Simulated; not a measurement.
## Energy of RaS along an even scaling of the cell

System: RaS (Pm-3m, 2 atoms in the cell).
Method: DFT PBEsol, scalar-relativistic, plane waves, PAW, no spin polarisation.

The 5 runs differ only in the geometry, by an even scaling of the cell at fixed fractional positions. The structure was built on a prototype by a generator; it need not be a known phase.

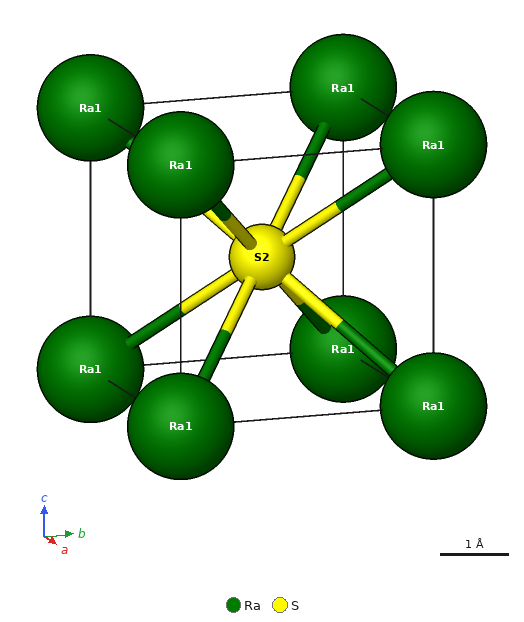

Figure 1. The structure of run 3 (ball-and-stick view of the cell of the calculation, seen slightly off an axis; atoms are numbered from 1 in the order of the input).

## Input of run 3
```yaml
crystal:
  lattice:
    - [3.9630711528, 0.0, 0.0]
    - [0.0, 3.9630711528, 0.0]
    - [0.0, 0.0, 3.9630711528]
  atoms:
    - { symbol: Ra, position: [0.0, 0.0, 0.0] }
    - { symbol: S, position: [0.5, 0.5, 0.5] }
basis:
  ecutwfc: 600
  ecutrho_ratio: 5
kpoints:
  mp_grid: { grid: [4, 4, 4] }
hamiltonian:
  xc: pbesol
scf:
  occupations: { method: gaussian, width: 0.1 }
output:
  forces: true
  stress: true
  eigenvalues: true
```

Command:
```bash
dft run input.yaml --threads 2 --pin off --max-ram 4096MiB --backend cpu --events-out ev --progress --plain --runs-dir out
```

Run 2 differs from it as follows:
```diff
-    - [3.9630711528, 0.0, 0.0]
-    - [0.0, 3.9630711528, 0.0]
-    - [0.0, 0.0, 3.9630711528]
+    - [3.8958874764, 0.0, 0.0]
+    - [0.0, 3.8958874764, 0.0]
+    - [0.0, 0.0, 3.8958874764]
```

## Results, with one run withheld

```tsv
run	volume per atom (Å³)	free energy per atom, from the lowest run given (meV)	pressure (GPa)	gap on the mesh (eV)
1	29.011	0.00	0.00	1.67
2	29.566	?	?	?
3	31.122	20.16	−2.87	1.82
4	32.760	57.93	−4.44	1.90
5	38.105	258.53	−7.11	1.61
```

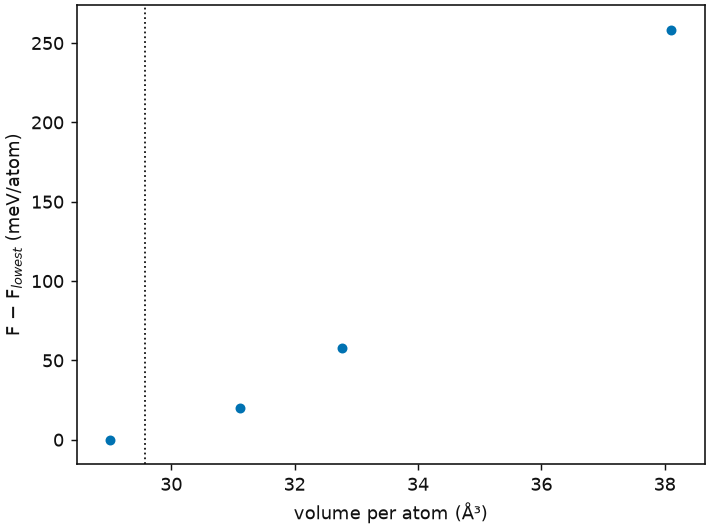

Figure 2. Free energy per atom of the runs given; the dotted line marks run 2.

Fit the runs given and predict run 2.

A quadratic polynomial in V^(−2/3) (the Birch–Murnaghan form), fitted to the 4 runs given, misses them by at most 0.24 meV per atom. With x = V^(−2/3) − 0.09824 Å⁻², it reads F = 50.177 − 12842 x + 8.2014e+05 x² (meV per atom). At run 2 it gives 1.71 meV per atom, and the run itself gives 1.52. The slope of the fit gives a pressure −dF/dV of −0.92 GPa there, and the run prints −0.87 GPa. The two needn't agree exactly: the fit is approximate, and the printed stress is taken on a finite basis. The fit has no minimum inside this range. The gap on the mesh lies between 1.61 eV (run 5) and 1.90 eV (run 4); run 2 has 1.71 eV. These are gaps of this functional on this mesh, which can miss the band edges; they aren't the measured gap.

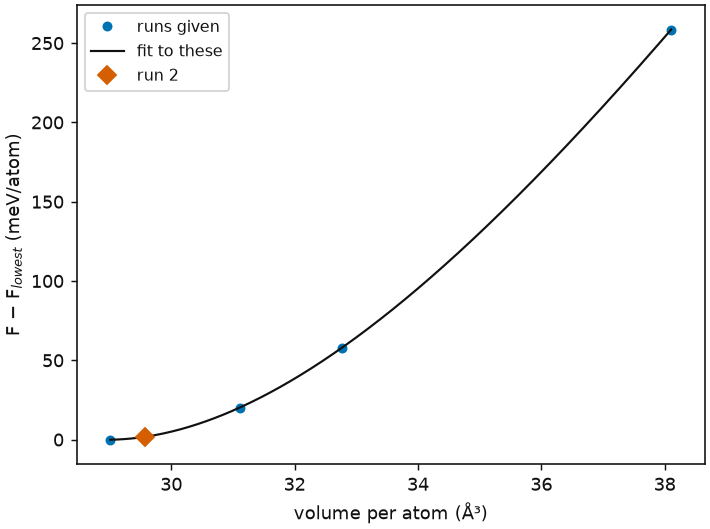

Figure 3. The fit and the withheld run.

## Output, shortened to warnings, some set-up lines, iterations and results (run 2)
```
Basis set: ecut = 600 eV, 1935 PW (Γ), exchange–correlation on 72×72×72 points (8 copies of the dense FFT grid, shifted against one another)
Symmetry: 48 space group operations
k-points: 10 of 64
Initial density: superposition of atomic densities (chi_scale 0.1, normalization cell, long waves kept (reshape's long-wave potential 0.00 eV rms))
[...]
SCF iter   1: F=—  HF=-16074.144635 eV  |F-HF|=—  |Δ(HF+E_count)|=         —  Δρ=2.62e-2  dr2=6.18e-1  ethr=3.10e-3  ⟨swp⟩=7.3  Hψ=1079  notcnv=0
SCF iter   2: F=—  HF=-16073.979218 eV  |F-HF|=—  |Δ(HF+E_count)|=   1.65e-1  Δρ=1.13e-2  dr2=9.40e-2  ethr=2.38e-3  ⟨swp⟩=3.0  Hψ=322  notcnv=0
SCF iter   3: F=—  HF=-16073.960924 eV  |F-HF|=—  |Δ(HF+E_count)|=   1.83e-2  Δρ=3.77e-3  dr2=8.27e-3  ethr=3.61e-4  ⟨swp⟩=2.7  Hψ=282  notcnv=0
SCF iter   4: F=—  HF=-16073.963218 eV  |F-HF|=—  |Δ(HF+E_count)|=   2.29e-3  Δρ=5.57e-4  dr2=1.55e-4  ethr=3.18e-5  ⟨swp⟩=2.0  Hψ=213  notcnv=0
SCF iter   5: F=—  HF=-16073.963367 eV  |F-HF|=—  |Δ(HF+E_count)|=   1.49e-4  Δρ=9.08e-5  dr2=4.60e-6  ethr=5.96e-7  ⟨swp⟩=2.0  Hψ=242  notcnv=0
SCF iter   6: F=—  HF=-16073.963369 eV  |F-HF|=—  |Δ(HF+E_count)|=   1.58e-6  Δρ=1.45e-5  dr2=1.02e-7  ethr=1.77e-8  ⟨swp⟩=2.1  Hψ=294  notcnv=0
SCF iter   7: F=-16073.963369 eV  HF=-16073.963369 eV  |F-HF|=7.46e-10  |Δ(HF+E_count)|=   5.17e-8  Δρ=2.37e-6  dr2=3.52e-9  ethr=3.85e-10  ⟨swp⟩=7.4  Hψ=1004  notcnv=0
SCF 1 converged in 7 iterations: F = -16073.963369 eV  dr2 = 3.52e-9
SCF converged after 7 iterations
Free energy (F): -16073.963369 eV
Harris-Foulkes:  -16073.963369 eV  (|F-HF|=7.46e-10)
Internal energy: -16073.963369 eV  (E = F + TS)
E sigma→0 (E₀):  -16073.963369 eV
Fermi energy:    10.743563 eV
--- Per-component energies (eV) ---
  E_band       = -517.669824
  E_kinetic    = 433.385615
  E_local      = -2938.130462  (includes V_loc(G=0)·N_el)
  E_nonlocal   = 516.784015
  E_hartree    = 1091.442676
  E_xc         = -691.703247
  E_vxc        = -285.258824  (∫ρ·V_xc dr)
  E_paw        = -11844.175987  (= ΣΔE_a)
  E_vpaw       = -427.334713  (= ΣTr[D̂ρ^β])
  E_aug_tail   = 0.000231  (compensation charges beyond the density's cutoff)
  E_ewald      = -2641.846374
  E_core_change = 0.280164  (= ΣΔE_core)
  E_smearing   = -0.000000  (= −TS)
  E_closure    = 0.000000  (closes the sum)
  Σ components = -16073.963369   (vs F -16073.963369, Δ=0.00e0)
--- Forces (eV/Å), atoms counted from 1 ---
  atom   1  Ra    -0.00000000    -0.00000000     0.00000000
  atom   2  S      0.00000000    -0.00000000     0.00000000
  max |Σ_I F_I| component: 5.92e-31 eV/Å
--- Stress (GPa, compression-positive) ---
       -0.866752       0.000000       0.000000
       -0.000000      -0.866752       0.000000
        0.000000       0.000000      -0.866752
  P = ⅓ Tr σ = -0.8668 GPa (-8.668 kbar)
```

Notes: Spin–orbit coupling is left out, which matters for Ra.

Time and hardware: 5 timed runs behind this (PBEsol single point; inputs of 2 atoms) took 1.4 to 2.3 s of wall time each (median 1.9 s), on 2 threads of Arm Neoverse V1. The hosts were shared with other jobs. The program was a development build.
